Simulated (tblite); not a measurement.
Geometry relaxation of C4H16Si4 (part 2 of 4)

C4H16Si4; GFN2-xTB geometry optimisation, gas phase (tblite 0.8.0). It belongs to a series of runs on one base structure; here: H on Si replaced by nPr.

Geometry of the input (Å):
```
C  -3.7058  -0.3547  -0.1092
C  -2.2228  -0.4807  -0.3745
C  -1.5668  0.7753  0.2158
Si 0.2456  0.8129  -0.0101
C  1.2447  0.2311  1.4342
Si 3.0364  0.2638  0.9325
Si 3.1454  -0.3970  -1.2188
Si 0.9508  -0.6179  -1.5987
H  -3.8481  0.2299  0.8103
H  -4.2086  0.2259  -0.9208
H  -4.2282  -1.3442  -0.0730
H  -1.9052  -1.3691  0.2353
H  -1.9776  -0.5897  -1.4221
H  -1.9396  0.9201  1.2409
H  -1.9935  1.6153  -0.3993
H  0.7140  2.1445  -0.4050
H  1.0318  -0.7869  1.7909
H  1.1298  0.9100  2.2845
H  3.7631  -0.7182  1.7287
H  3.6324  1.6112  1.0996
H  3.7063  0.7309  -1.9761
H  3.8747  -1.6333  -1.3884
H  0.5557  -0.1666  -2.9202
H  0.5536  -1.9930  -1.2822
```

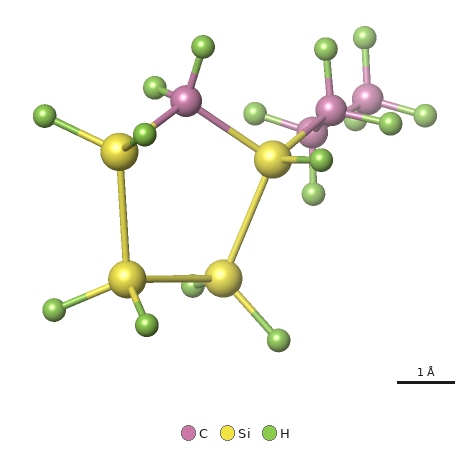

The geometry at step 62 of the log (ball-and-stick view, seen at a tilt).

Trajectory as extended XYZ, continued:
```
24
Properties=species:S:1:pos:R:3:forces:R:3 step=34 energy=-641.66474
C    -3.8614   -0.3940   -0.0889    0.0340  -0.0040  -0.0040
C    -2.3390   -0.4559   -0.1897   -0.0060  -0.0120   0.0140
C    -1.6592    0.8439    0.2310    0.0050  -0.0090   0.0000
Si    0.2225    0.8652   -0.1148    0.0480  -0.0440  -0.0730
C     1.3017    0.3098    1.3693    0.0310   0.0170   0.0150
Si    3.1825    0.2199    0.9813   -0.0470   0.0110   0.0620
Si    3.3020   -0.4705   -1.2293   -0.0390   0.0030  -0.0210
Si    1.0369   -0.5713   -1.7653   -0.0310  -0.0380  -0.0470
H    -4.1820   -0.1135    0.9135    0.0540   0.0080  -0.0240
H    -4.2554    0.3342   -0.7957   -0.0040   0.0290   0.0500
H    -4.2949   -1.3638   -0.3261   -0.0020   0.0050   0.0020
H    -1.9676   -1.2686    0.4385   -0.0050  -0.0410  -0.0160
H    -2.0724   -0.6881   -1.2260    0.0270  -0.0030   0.0600
H    -1.8520    1.0269    1.2896   -0.0370  -0.0270   0.0150
H    -2.1221    1.6714   -0.3084   -0.0040   0.0140  -0.0420
H     0.5664    2.2817   -0.3723   -0.0060  -0.0050   0.0140
H     0.9797   -0.6862    1.6833   -0.0140   0.0230  -0.0170
H     1.1377    0.9533    2.2320    0.0000   0.0310   0.0120
H     3.7897   -0.6675    1.9869    0.0060   0.0530  -0.0090
H     3.7689    1.5516    1.1955   -0.0320  -0.0370   0.0510
H     3.9966    0.5323   -2.0486    0.0340   0.0000  -0.0220
H     4.1047   -1.6803   -1.4389    0.0060  -0.0450   0.0010
H     0.6779   -0.2660   -3.1556   -0.0120   0.0330   0.0030
H     0.5271   -1.9446   -1.5867   -0.0040   0.0390  -0.0240
24
Properties=species:S:1:pos:R:3:forces:R:3 step=39 energy=-641.67282
C    -3.8567   -0.3948   -0.0781   -0.0240   0.0200   0.0010
C    -2.3369   -0.4718   -0.1700    0.0220  -0.0100  -0.0190
C    -1.6568    0.8339    0.2315   -0.0150   0.0010   0.0080
Si    0.2252    0.8679   -0.1342   -0.0500   0.0340   0.0600
C     1.2929    0.3253    1.3675   -0.0560   0.0130  -0.0330
Si    3.1692    0.2245    0.9833    0.0240  -0.0020  -0.0300
Si    3.3051   -0.4759   -1.2308    0.0630   0.0030  -0.0020
Si    1.0443   -0.5612   -1.7863    0.0260   0.0230  -0.0170
H    -4.1747   -0.1445    0.9314    0.0210  -0.0430   0.0510
H    -4.2424    0.3744   -0.7450    0.0230  -0.0150  -0.0320
H    -4.3004   -1.3491   -0.3585   -0.0170   0.0470   0.0280
H    -1.9814   -1.2882    0.4638    0.0290   0.0350   0.0190
H    -2.0626   -0.7171   -1.1976    0.0200  -0.0250  -0.0730
H    -1.8587    1.0226    1.2879    0.0460   0.0130   0.0070
H    -2.1297    1.6538   -0.3164    0.0340  -0.0520  -0.0070
H     0.5533    2.2902   -0.3984   -0.0100  -0.0570   0.0230
H     0.9570   -0.6681    1.6755    0.0190   0.0140   0.0030
H     1.1239    0.9687    2.2310    0.0050   0.0190  -0.0540
H     3.7816   -0.6570    1.9849    0.0160  -0.0200   0.0420
H     3.7697    1.5453    1.2110   -0.0340   0.0160   0.0270
H     4.0402    0.5063   -2.0495   -0.0330  -0.0490   0.0310
H     4.0931   -1.7042   -1.4255   -0.0450   0.0220   0.0220
H     0.7078   -0.2328   -3.1742   -0.0320   0.0400  -0.0380
H     0.5250   -1.9285   -1.6289   -0.0300  -0.0290  -0.0180
24
Properties=species:S:1:pos:R:3:forces:R:3 step=45 energy=-641.68069
C    -3.8484   -0.3909   -0.0646    0.0270  -0.0410   0.0000
C    -2.3299   -0.4924   -0.1646    0.0250   0.0290   0.0220
C    -1.6546    0.8172    0.2298    0.0480   0.0210  -0.0290
Si    0.2204    0.8658   -0.1447    0.0020  -0.0330  -0.0430
C     1.2830    0.3389    1.3586   -0.0060  -0.0190  -0.0080
Si    3.1605    0.2280    0.9880    0.0260  -0.0200  -0.0270
Si    3.3088   -0.4793   -1.2250   -0.0450  -0.0280   0.0310
Si    1.0500   -0.5461   -1.8108    0.0050   0.0300   0.0050
H    -4.1492   -0.1801    0.9606   -0.0030   0.0320  -0.0350
H    -4.2179    0.4064   -0.7084    0.0070  -0.0170   0.0480
H    -4.3167   -1.3222   -0.3728   -0.0230  -0.0380  -0.0040
H    -1.9764   -1.2963    0.4860    0.0010  -0.0130  -0.0270
H    -2.0486   -0.7498   -1.1911   -0.0490   0.0080   0.0460
H    -1.8497    1.0202    1.2860    0.0050  -0.0150  -0.0490
H    -2.1278    1.6247   -0.3320   -0.0120   0.0230   0.0100
H     0.5407    2.2838   -0.4124    0.0010   0.0330   0.0110
H     0.9410   -0.6480    1.6752    0.0130  -0.0310   0.0350
H     1.1117    0.9944    2.2111    0.0070   0.0240  -0.0160
H     3.7766   -0.6504    1.9921   -0.0120  -0.0240   0.0260
H     3.7487    1.5482    1.2382    0.0000   0.0520  -0.0020
H     4.0711    0.4718   -2.0462    0.0050   0.0160  -0.0050
H     4.0648   -1.7272   -1.4044   -0.0150  -0.0130   0.0250
H     0.7166   -0.1849   -3.1949   -0.0040   0.0170   0.0170
H     0.5135   -1.9121   -1.6791   -0.0030   0.0080  -0.0300
24
Properties=species:S:1:pos:R:3:forces:R:3 step=51 energy=-641.68518
C    -3.8425   -0.3984   -0.0531    0.0060   0.0140   0.0190
C    -2.3246   -0.5026   -0.1566   -0.0180  -0.0080  -0.0200
C    -1.6483    0.8118    0.2191   -0.0100  -0.0150   0.0010
Si    0.2229    0.8637   -0.1591    0.0030  -0.0160  -0.0060
C     1.2801    0.3393    1.3490    0.0300   0.0060   0.0090
Si    3.1625    0.2300    0.9918   -0.0260  -0.0050   0.0180
Si    3.3059   -0.4871   -1.2181   -0.0180  -0.0040   0.0240
Si    1.0546   -0.5320   -1.8280   -0.0040  -0.0100  -0.0080
H    -4.1392   -0.1977    0.9741   -0.0210  -0.0060   0.0190
H    -4.2013    0.4198   -0.6747   -0.0250  -0.0090  -0.0160
H    -4.3278   -1.3154   -0.3815    0.0380  -0.0090   0.0240
H    -1.9685   -1.3030    0.4963    0.0120   0.0020  -0.0100
H    -2.0543   -0.7695   -1.1815   -0.0030  -0.0010  -0.0160
H    -1.8370    1.0182    1.2741    0.0030   0.0080   0.0120
H    -2.1303    1.6163   -0.3396   -0.0010   0.0070  -0.0160
H     0.5317    2.2866   -0.4162    0.0140   0.0260   0.0080
H     0.9386   -0.6418    1.6864    0.0030   0.0140   0.0000
H     1.1076    1.0151    2.1854    0.0040  -0.0040   0.0170
H     3.7650   -0.6539    2.0039   -0.0150   0.0270  -0.0150
H     3.7337    1.5605    1.2486    0.0030  -0.0250  -0.0170
H     4.0868    0.4496   -2.0384    0.0110   0.0090  -0.0080
H     4.0411   -1.7482   -1.3795    0.0040  -0.0290   0.0110
H     0.7243   -0.1456   -3.2049    0.0100   0.0190  -0.0060
H     0.5072   -1.8960   -1.7229    0.0010   0.0090  -0.0260
24
Properties=species:S:1:pos:R:3:forces:R:3 step=56 energy=-641.68784
C    -3.8407   -0.4014   -0.0378   -0.0130  -0.0190  -0.0130
C    -2.3241   -0.5079   -0.1538    0.0050   0.0180   0.0080
C    -1.6456    0.8083    0.2104    0.0050   0.0120   0.0020
Si    0.2252    0.8644   -0.1700    0.0120   0.0330   0.0190
C     1.2785    0.3457    1.3454   -0.0310   0.0120   0.0090
Si    3.1559    0.2297    0.9952    0.0240   0.0130  -0.0170
Si    3.3051   -0.4977   -1.2074    0.0240  -0.0090  -0.0530
Si    1.0608   -0.5226   -1.8459   -0.0100   0.0130   0.0060
H    -4.1449   -0.2132    0.9901    0.0410  -0.0030   0.0070
H    -4.2042    0.4203   -0.6527   -0.0130  -0.0220  -0.0090
H    -4.3167   -1.3185   -0.3757   -0.0290  -0.0310   0.0160
H    -1.9598   -1.3068    0.4974   -0.0090   0.0210  -0.0030
H    -2.0653   -0.7828   -1.1803   -0.0020   0.0320  -0.0020
H    -1.8264    1.0193    1.2665   -0.0140   0.0080  -0.0080
H    -2.1311    1.6113   -0.3498    0.0130  -0.0240   0.0070
H     0.5307    2.2956   -0.4123    0.0000  -0.0490   0.0070
H     0.9397   -0.6317    1.6946   -0.0330   0.0060  -0.0150
H     1.1084    1.0291    2.1759   -0.0140   0.0040   0.0150
H     3.7512   -0.6472    2.0128    0.0140  -0.0100   0.0230
H     3.7285    1.5588    1.2453    0.0220   0.0060  -0.0140
H     4.1001    0.4302   -2.0305   -0.0100  -0.0420   0.0270
H     4.0233   -1.7730   -1.3538   -0.0060   0.0120   0.0040
H     0.7384   -0.1066   -3.2169    0.0250   0.0130   0.0010
H     0.5014   -1.8834   -1.7721   -0.0030   0.0070  -0.0170
24
Properties=species:S:1:pos:R:3:forces:R:3 step=62 energy=-641.69468
C    -3.8385   -0.4250   -0.0056    0.0260  -0.0110   0.0080
C    -2.3231   -0.5130   -0.1539    0.0250  -0.0080  -0.0110
C    -1.6391    0.8035    0.1934   -0.0250   0.0260   0.0030
Si    0.2328    0.8713   -0.1776   -0.0560  -0.0550  -0.0080
C     1.2670    0.3679    1.3517    0.0190  -0.0210  -0.0230
Si    3.1455    0.2310    0.9970   -0.0050  -0.0310   0.0060
Si    3.2959   -0.5337   -1.1998   -0.0340  -0.0080   0.1140
Si    1.0648   -0.4898   -1.8790    0.0060   0.0170  -0.0080
H    -4.1159   -0.2435    1.0307    0.0000   0.0090   0.0040
H    -4.2268    0.3916   -0.6120   -0.0160  -0.0240   0.0050
H    -4.3068   -1.3510   -0.3330   -0.0230   0.0060   0.0270
H    -1.9408   -1.3062    0.4917    0.0140  -0.0400  -0.0160
H    -2.0906   -0.7818   -1.1875    0.0460  -0.0090  -0.0070
H    -1.8164    1.0294    1.2465   -0.0440   0.0180   0.0000
H    -2.1238    1.5936   -0.3808   -0.0240   0.0680   0.0020
H     0.5400    2.2979   -0.4031    0.0000   0.0590  -0.0360
H     0.9109   -0.6018    1.7041    0.0140  -0.0070   0.0200
H     1.0976    1.0623    2.1744    0.0040  -0.0200  -0.0260
H     3.7274   -0.6297    2.0391    0.0090   0.0110  -0.0100
H     3.7365    1.5584    1.2185   -0.0020  -0.0100  -0.0110
H     4.1353    0.3614   -2.0038    0.0520  -0.0010  -0.0440
H     3.9776   -1.8322   -1.2923    0.0030  -0.0010  -0.0300
H     0.7949    0.0017   -3.2382    0.0280   0.0130   0.0220
H     0.4838   -1.8428   -1.9061   -0.0170   0.0190   0.0180
24
Properties=species:S:1:pos:R:3:forces:R:3 step=68 energy=-641.70372
C    -3.8285   -0.4587    0.0299   -0.0240   0.0020   0.0090
C    -2.3150   -0.5161   -0.1652   -0.0430   0.0080  -0.0110
C    -1.6496    0.8157    0.1748   -0.0140  -0.0290   0.0040
Si    0.2240    0.8774   -0.1859    0.0150   0.0160  -0.0010
C     1.2542    0.3760    1.3488    0.0060  -0.0020   0.0140
Si    3.1332    0.2258    1.0071   -0.0140  -0.0120   0.0230
Si    3.2849   -0.5711   -1.1649    0.0080  -0.0110  -0.0930
Si    1.0721   -0.4503   -1.9055    0.0260  -0.0260   0.0070
H    -4.0701   -0.2587    1.0731    0.0100   0.0080  -0.0260
H    -4.2637    0.3335   -0.5779    0.0390  -0.0030   0.0130
H    -4.3017   -1.3977   -0.2548    0.0710   0.0030   0.0150
H    -1.9075   -1.3156    0.4611    0.0300   0.0780  -0.0110
H    -2.0932   -0.7723   -1.2050   -0.0280   0.0050   0.0040
H    -1.8391    1.0518    1.2238   -0.0210  -0.0030  -0.0030
H    -2.1268    1.6062   -0.4091   -0.0480  -0.0520   0.0100
H     0.5489    2.3055   -0.4071   -0.0350   0.0030  -0.0170
H     0.8910   -0.5817    1.7263    0.0130  -0.0190  -0.0270
H     1.0901    1.0855    2.1588   -0.0040   0.0170  -0.0020
H     3.7119   -0.6108    2.0671    0.0170  -0.0050   0.0230
H     3.7448    1.5508    1.1743   -0.0210   0.0110   0.0260
H     4.1757    0.2714   -1.9785    0.0060  -0.0210   0.0080
H     3.9239   -1.8914   -1.2425   -0.0100  -0.0280  -0.0130
H     0.8739    0.1289   -3.2426    0.0200  -0.0080   0.0220
H     0.4549   -1.7842   -2.0316    0.0010   0.0680   0.0260
24
Properties=species:S:1:pos:R:3:forces:R:3 step=73 energy=-641.71087
C    -3.8199   -0.4939    0.0819    0.0580   0.0160  -0.0030
C    -2.3143   -0.5255   -0.1623    0.0580  -0.0090   0.0210
C    -1.6622    0.8160    0.1527   -0.0050   0.0480  -0.0200
Si    0.2148    0.8909   -0.2094   -0.0040   0.0280   0.0070
C     1.2353    0.3960    1.3386    0.0160   0.0140  -0.0230
Si    3.1149    0.2160    1.0182    0.0560   0.0040  -0.0560
Si    3.2836   -0.6235   -1.1462    0.0490  -0.0270   0.0100
Si    1.1021   -0.3936   -1.9459   -0.0200   0.0370  -0.0270
H    -4.0291   -0.3095    1.1335   -0.0090   0.0090   0.0140
H    -4.2772    0.3033   -0.5009   -0.0200  -0.0190  -0.0120
H    -4.2807   -1.4378   -0.1996    0.0020  -0.0130  -0.0050
H    -1.8634   -1.3024    0.4578    0.0040  -0.0560   0.0280
H    -2.1171   -0.7869   -1.2052   -0.0340   0.0150  -0.0120
H    -1.8591    1.0712    1.1964    0.0250  -0.0270   0.0090
H    -2.1598    1.5840   -0.4412   -0.0010   0.0330  -0.0400
H     0.5263    2.3230   -0.4368   -0.0420  -0.0230   0.0170
H     0.8674   -0.5543    1.7325   -0.0270   0.0430  -0.0250
H     1.0748    1.1298    2.1284   -0.0100  -0.0460   0.0090
H     3.6861   -0.5917    2.1083   -0.0170   0.0190  -0.0200
H     3.7409    1.5421    1.1431   -0.0430  -0.0240   0.0340
H     4.2562    0.1412   -1.9449   -0.0250  -0.0190   0.0210
H     3.8471   -1.9823   -1.1782   -0.0390   0.0000  -0.0140
H     0.9970    0.2850   -3.2495    0.0170  -0.0310   0.0510
H     0.4246   -1.6774   -2.1967    0.0100   0.0300   0.0390
24
Properties=species:S:1:pos:R:3:forces:R:3 step=79 energy=-641.71653
C    -3.8031   -0.5116    0.1063   -0.0160  -0.0220   0.0000
C    -2.3030   -0.5258   -0.1679   -0.0190  -0.0030  -0.0080
C    -1.6696    0.8268    0.1360    0.0210  -0.0280   0.0090
Si    0.2091    0.9055   -0.2126   -0.0020  -0.0150  -0.0020
C     1.2323    0.4038    1.3306   -0.0230   0.0010   0.0030
Si    3.1134    0.2079    1.0120   -0.0470   0.0070   0.0200
Si    3.2845   -0.6558   -1.1392   -0.0580  -0.0080   0.0200
Si    1.1116   -0.3600   -1.9490    0.0110  -0.0120  -0.0160
H    -3.9984   -0.3072    1.1575    0.0020  -0.0070  -0.0050
H    -4.2888    0.2626   -0.4858    0.0120  -0.0170   0.0040
H    -4.2519   -1.4694   -0.1484   -0.0060  -0.0070   0.0150
H    -1.8306   -1.3029    0.4398   -0.0110   0.0200  -0.0240
H    -2.1358   -0.7769   -1.2184    0.0260  -0.0150   0.0070
H    -1.8713    1.0745    1.1809    0.0230   0.0370  -0.0170
H    -2.1760    1.5850   -0.4663    0.0360  -0.0080   0.0260
H     0.5053    2.3322   -0.4429    0.0000   0.0990   0.0150
H     0.8509   -0.5396    1.7262   -0.0060  -0.0260  -0.0440
H     1.0694    1.1315    2.1251    0.0350   0.0070  -0.0030
H     3.6775   -0.5772    2.1199   -0.0060  -0.0150  -0.0070
H     3.7227    1.5375    1.1388    0.0090   0.0330   0.0080
H     4.2813    0.0798   -1.9284    0.0230  -0.0020  -0.0140
H     3.7965   -2.0330   -1.1632   -0.0160  -0.0160  -0.0080
H     1.0560    0.3500   -3.2347    0.0030  -0.0070  -0.0070
H     0.4060   -1.6178   -2.2418    0.0090   0.0060   0.0280
24
Properties=species:S:1:pos:R:3:forces:R:3 step=85 energy=-641.72278
C    -3.7868   -0.5437    0.1389    0.0040   0.0120   0.0030
C    -2.2940   -0.5301   -0.1757    0.0160   0.0140   0.0070
C    -1.6670    0.8299    0.1157    0.0030   0.0090  -0.0030
Si    0.2103    0.9406   -0.2273    0.0140   0.0140  -0.0190
C     1.2170    0.4173    1.3188    0.0340  -0.0020  -0.0100
Si    3.0965    0.2087    1.0122    0.0180  -0.0210   0.0080
Si    3.2706   -0.6993   -1.1222    0.0170   0.0220  -0.0060
Si    1.1272   -0.3158   -1.9657   -0.0100   0.0120   0.0160
H    -3.9605   -0.3163    1.1898    0.0150  -0.0120  -0.0230
H    -4.3027    0.2040   -0.4604   -0.0130   0.0040   0.0030
H    -4.2222   -1.5170   -0.0790    0.0160   0.0010   0.0050
H    -1.7953   -1.3043    0.4125    0.0140   0.0100   0.0250
H    -2.1495   -0.7770   -1.2306    0.0180   0.0050   0.0020
H    -1.8642    1.0970    1.1565   -0.0130  -0.0240   0.0020
H    -2.1721    1.5837   -0.4915   -0.0290  -0.0190  -0.0080
H     0.4766    2.3823   -0.4323    0.0050   0.0010   0.0260
H     0.8215   -0.5287    1.6951    0.0030   0.0150  -0.0100
H     1.0756    1.1384    2.1232   -0.0570  -0.0150  -0.0080
H     3.6549   -0.5681    2.1293   -0.0070  -0.0060  -0.0030
H     3.7021    1.5433    1.1334    0.0050  -0.0160  -0.0130
H     4.3145   -0.0125   -1.9018   -0.0220  -0.0420   0.0180
H     3.7142   -2.1032   -1.1385   -0.0240   0.0410   0.0140
H     1.1338    0.4346   -3.2284   -0.0130  -0.0220  -0.0300
H     0.3877   -1.5441   -2.2976    0.0070   0.0180   0.0040
```

Cost: the GFN2-xTB geometry optimisation behind this (24 atoms in its input) needed 2.7 s of wall time on one thread of Arm Neoverse V1, with a peak memory of 0.18 GiB. The host was shared with other jobs.
